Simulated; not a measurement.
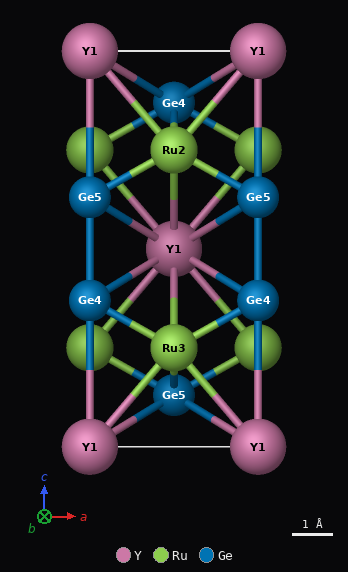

Starting structure of solid YGe2Ru2 (a generated structure, set up in I4/mmm). A ball-and-stick model of the conventional cell (2 times the calculation's cell), seen along the b axis. Lengths and directions refer to the drawn axes.

Computed with DFT PBE, scalar-relativistic, plane waves, PAW; settings changed.

The input:
```yaml
crystal:
  lattice:
    - [-2.1335407675, 2.1335407675, 5.0172141488]
    - [2.1335407675, -2.1335407675, 5.0172141488]
    - [2.1335407675, 2.1335407675, -5.0172141488]
  atoms:
    - { symbol: "Y", position: [0.0, 0.0, 0.0] }
    - { symbol: Ru, position: [0.75, 0.25, 0.5] }
    - { symbol: Ru, position: [0.25, 0.75, 0.5] }
    - { symbol: Ge, position: [0.3695794799, 0.3695794799, 0.0] }
    - { symbol: Ge, position: [0.6304205201, 0.6304205201, 0.0] }
basis:
  ecutwfc: 420
kpoints:
  mp_grid: { grid: [10, 10, 10], shift: [0.5, 0.5, 0.5] }
hamiltonian:
  xc: pbe
scf:
  occupations: { method: gaussian, width: 0.05 }
output:
  forces: true
  eigenvalues: true
  stress: true
relax:
  adjacent_minimum: "off"
  f_tol: 0.01
  max_steps: 50
  cell: { stress_tol: 0.1 }
```

Command:
```bash
dft run input.yaml --threads 8 --pin off --max-ram 14336MiB --backend cpu --events-out ev --progress --plain --runs-dir out
```

### What does the optimiser find from here?

The energy falls by 14.0 meV per cell of the calculation in 2 accepted moves (3 points after the start). The largest force component goes from 0.054 to 0.0039 eV/Å. The pressure goes from −2.23 to −0.04 GPa. The SCF was repeated once at an unchanged geometry on a basis and grid sized afresh for the cell, which shifted the energy by 0.4 meV per cell of the calculation at most. The atoms keep their places relative to the cell (all moves are under 0.005 Å). Cell: a = b 4.267 → 4.263 Å (−0.1 %), c 10.034 → 9.890 Å (−1.4 %). Volume −1.6 %. Near-neighbour distances that change, for instance: Y1–Ge4 3.709 → 3.655 Å, Ge4–Ge5 2.617 → 2.580 Å, Y1–Ru2 3.293 → 3.264 Å, Ru2–Ge4 2.448 → 2.438 Å. The space group stays I4/mmm (No. 139). Cost: 14 s on 8 threads of Arm Neoverse V2 (shared host), peak memory 0.82 GiB.

Step by step:

```tsv
step	E − E(0), meV/atom	largest force component, eV/Å	pressure, GPa	volume, Å³/atom	note
0	0.00	0.0539	-2.23	18.271	
1	-2.52	0.0040	0.97	17.839	
2	-2.87	0.0038	-0.05	17.973	
3	-2.79	0.0039	-0.04	17.973	same geometry, new basis
```

The structure at the end:

```
Y Ru Ge
1.0
    -2.13146    2.13146    4.94501
     2.13146   -2.13146    4.94501
     2.13146    2.13146   -4.94501
Y Ru Ge
1 2 2
Direct
  0.00000 0.00000 0.00000
  0.75000 0.25000 0.50000
  0.25000 0.75000 0.50000
  0.36958 0.36958 0.00000
  0.63042 0.63042 0.00000
```

The end point in the same view:

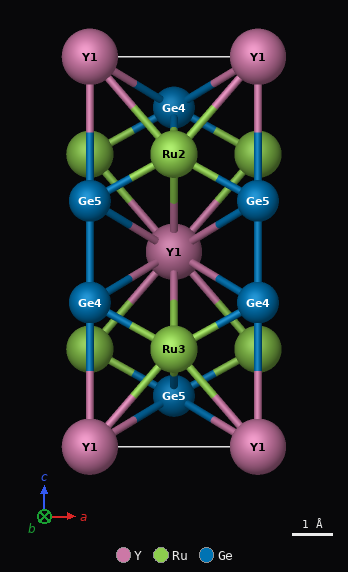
